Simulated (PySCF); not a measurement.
**Spin–spin coupling calculation of C$_{5}$H$_{9}$BrO**

The run: spin–spin coupling calculation of C$_{5}$H$_{9}$BrO. Method and program: B3LYP/pcSseg-1 H:pcJ-1 indirect spin-spin coupling, non-relativistic, gas phase (PySCF 2.14.0).

The geometry comes from this level: PBE0-D3(BJ)/def2-SVP.

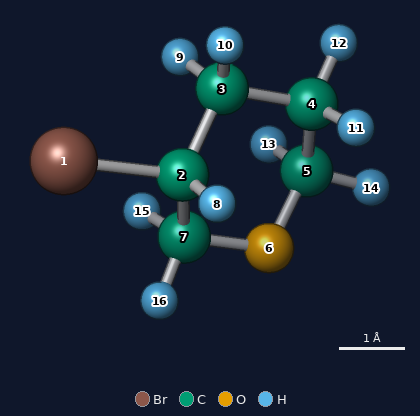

Figure 1. The structure (ball-and-stick view, seen at a tilt; atoms are numbered from 1 in the order of the input). Bond lengths as drawn: Br–C 1.95 Å, C–C 1.52 to 1.53 Å, C–H 1.10 to 1.11 Å and C–O 1.40 to 1.41 Å.

### The input
```
{"job": {"xc": "B3LYP", "basis": {"default": "pcSseg-1", "H": "pcJ-1"}, "nuclei": ["H", "F", "P", "Si", "B"], "kind": "j"}, "charge": 0, "multiplicity": 1}
Br    -2.419856     1.761343    -0.865586
C     -0.949309     0.899084     0.081506
C      0.324469     0.916350    -0.743484
C      1.403165     0.115818    -0.014560
C      0.874495    -1.259182     0.360297
O     -0.303195    -1.163543     1.122730
C     -1.344673    -0.528865     0.434791
H     -0.821213     1.480541     1.006010
H      0.115353     0.456093    -1.724822
H      0.649169     1.950147    -0.934951
H      1.704527     0.643127     0.906085
H      2.302935     0.020623    -0.643546
H      0.684451    -1.853038    -0.558805
H      1.600332    -1.814924     0.971837
H     -1.600200    -1.074271    -0.497538
H     -2.228048    -0.540358     1.088626
```

The first line tells a small driver script what to run in PySCF; the rest is the geometry in Å.

Command:
```bash
OMP_NUM_THREADS=1 python <driver script> task.json out
```

### What the program printed
```
coarse grid: 60664 points
cycle   1  E = -2844.9908629543  dE = -3.975e-01  |g| = 9.326e-01  |ddm| = 3.247e+00
cycle   2  E = -2844.8872672071  dE =  1.036e-01  |g| = 1.038e+00  |ddm| = 1.572e+00
cycle   3  E = -2845.0552048997  dE = -1.679e-01  |g| = 3.123e-01  |ddm| = 1.336e+00
cycle   4  E = -2845.0717217018  dE = -1.652e-02  |g| = 4.924e-02  |ddm| = 2.674e-01
cycle   5  E = -2845.0720381213  dE = -3.164e-04  |g| = 2.128e-02  |ddm| = 5.006e-02
cycle   6  E = -2845.0721439269  dE = -1.058e-04  |g| = 2.683e-03  |ddm| = 2.092e-02
cycle   7  E = -2845.0721448116  dE = -8.847e-07  |g| = 1.678e-03  |ddm| = 4.050e-03
final grid: 128672 points
cycle   8  E = -2845.0721874778  dE =  1.128e-06  |g| = 2.783e-03  |ddm| = 4.966e-03
cycle   9  E = -2845.0721837778  dE =  3.700e-06  |g| = 4.723e-03  |ddm| = 7.087e-03
cycle  10  E = -2845.0721894559  dE = -5.678e-06  |g| = 1.838e-04  |ddm| = 4.519e-03
cycle  11  E = -2845.0721894609  dE = -4.959e-09  |g| = 1.616e-05  |ddm| = 1.642e-04
cycle  12  E = -2845.0721894609  dE = -5.457e-11  |g| = 9.207e-06  |ddm| = 2.460e-05
```

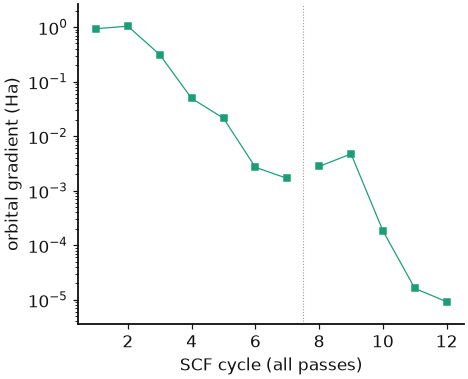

Figure 2. Convergence of the self-consistent field: orbital gradient against the SCF cycle. The dotted line marks the change from a coarse to the final integration grid. The first 7 cycles use a coarse grid, the final grid takes over at cycle 8, and the field converges after 12 cycles in all.

```
converged SCF energy = -2845.0721894609

Indirect spin-spin couplings (Hz)
  i      j    bonds     total        FC       PSO       DSO        SD
  7 H    8 H    3     13.291    13.368     2.084    -2.161         -
  7 H    9 H    3      5.380     4.882    -0.116     0.614         -
  7 H   10 H    4      0.255    -0.268    -1.261     1.784         -
  7 H   11 H    4     -0.453    -0.448     1.245    -1.250         -
  7 H   14 H    3     11.964    12.043     2.079    -2.158         -
  7 H   15 H    3      5.801     5.253    -0.172     0.720         -
  8 H    9 H    2    -13.972   -14.458     1.703    -1.218         -
  8 H   10 H    3     14.696    14.871     2.173    -2.349         -
  8 H   11 H    3      4.941     4.765    -0.010     0.186         -
  8 H   13 H    4     -0.424    -0.301     1.258    -1.381         -
  8 H   14 H    4      0.241    -0.364    -1.428     2.033         -
  8 H   15 H    4     -0.411    -0.272     1.246    -1.385         -
  9 H   10 H    3      4.456     4.282     0.021     0.153         -
  9 H   11 H    3      3.519     3.438     0.305    -0.224         -
  9 H   12 H    4     -0.587    -0.503     1.255    -1.340         -
  9 H   13 H    4      1.630     1.753     1.476    -1.599         -
  9 H   14 H    4     -0.544    -0.437     1.242    -1.349         -
  9 H   15 H    4      2.048     2.304     1.496    -1.753         -
 10 H   11 H    2    -15.044   -15.122     1.909    -1.831         -
 10 H   12 H    3     13.251    13.590     2.207    -2.545         -
 10 H   13 H    3      5.402     5.367     0.010     0.024         -
 10 H   14 H    5     -0.204    -0.049     1.321    -1.476         -
 11 H   12 H    3      2.501     2.437     0.044     0.020         -
 11 H   13 H    3      1.636     1.671     0.340    -0.375         -
 11 H   15 H    5      0.493     0.719     1.539    -1.765         -
 12 H   13 H    2    -12.921   -12.874     1.706    -1.753         -
 12 H   14 H    4      0.484    -0.001    -1.628     2.113         -
 12 H   15 H    4     -0.595    -0.445     1.392    -1.542         -
 13 H   14 H    4     -0.566    -0.403     1.399    -1.562         -
 13 H   15 H    4      0.196     0.370     1.696    -1.870         -
 14 H   15 H    2    -12.418   -12.841     1.538    -1.115         -
```

### Summary

```json
{"quantity": "outcome", "value": "converged"}
{"quantity": "total energy", "value": "−2845.072189 hartree"}
{"quantity": "HOMO", "value": "−7.27 eV"}
{"quantity": "LUMO", "value": "−0.12 eV"}
{"quantity": "dipole moment", "value": "2.00 D"}
{"quantity": "hardware", "value": "1 CPU thread, shared host"}
{"quantity": "wall time", "value": "48 s"}
{"quantity": "peak memory", "value": "1.1 GiB"}
```

### Remarks

Spin–orbit coupling is left out, which matters for the heavy atoms.

Hardware: one thread of Arm Neoverse V2. The machine was shared with other jobs.
